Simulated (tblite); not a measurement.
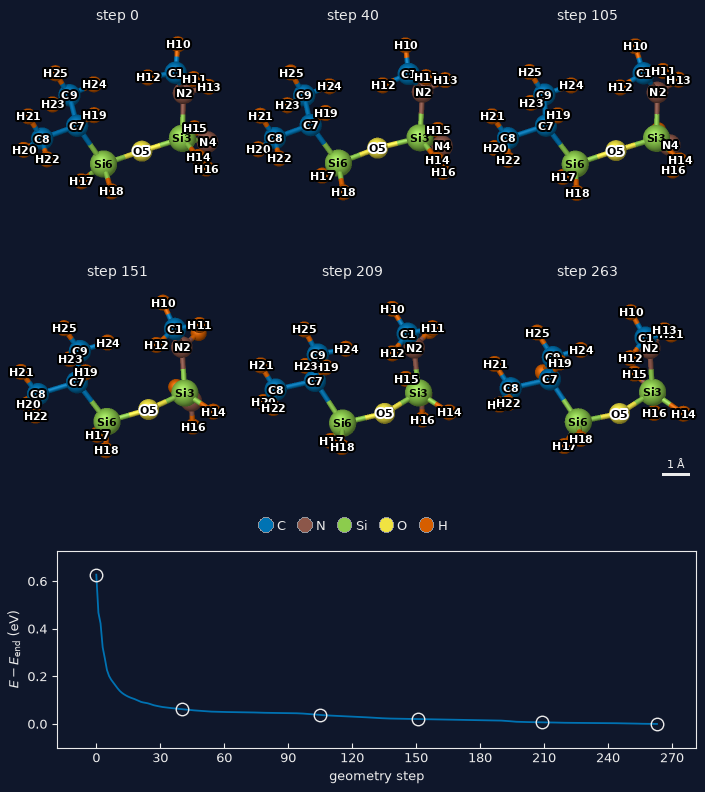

Frames of a relaxation of C₄H₁₆N₂OSi₂, marked on the history of the run. A ball-and-stick model, seen at a tilt.

Level of theory: GFN2-xTB geometry optimisation, gas phase (tblite). 

### Describe the path.

The energy falls by 0.628 eV in 263 geometry steps. The atom that moves furthest after the best rigid fit is H15 (1.21 Å). By element the largest moves are H 1.21 Å, N 1.10 Å, O 1.07 Å, Si 0.74 Å, C 0.62 Å. Among the contacts that change: Si3–N4 1.663 → 1.721 Å, O5–Si6 1.655 → 1.615 Å, N2–Si3 1.687 → 1.719 Å, N4–H16 1.037 → 1.005 Å. Bond angles that change, for instance: Si3–O5–Si6 140.5° → 156.7°, O5–Si3–H14 115.8° → 102.1°, Si3–N2–H13 103.4° → 116.7°. Among other motions, groups turn about Si3–O5 by about 145°, O5–Si6 by about 105°. Cost: 3 s on 1 thread of Arm Neoverse V1 (shared host). From step 0 to 40: O5 moves most (0.43 Å), energy −0.565 eV. From step 40 to 105: H15 moves most (0.55 Å), energy −0.024 eV. From step 105 to 151: H15 moves most (0.44 Å), energy −0.017 eV. From step 151 to 209: H24 moves most (0.48 Å), energy −0.013 eV. From step 209 to 263: H18 moves most (0.47 Å), energy −0.007 eV.

```
step  E − E(0), eV
   0        0.0000
   1       -0.1601
   2       -0.2049
   3       -0.3054
   4       -0.3514
   5       -0.4006
   6       -0.4261
   7       -0.4419
   8       -0.4541
   9       -0.4660
  10       -0.4779
  23       -0.5387
  37       -0.5627
  50       -0.5733
  63       -0.5777
  77       -0.5802
  90       -0.5821
 103       -0.5883
 117       -0.5958
 130       -0.6015
 143       -0.6058
 156       -0.6082
 170       -0.6101
 183       -0.6118
 196       -0.6180
 210       -0.6206
 223       -0.6230
 236       -0.6239
 250       -0.6255
 263       -0.6276
```
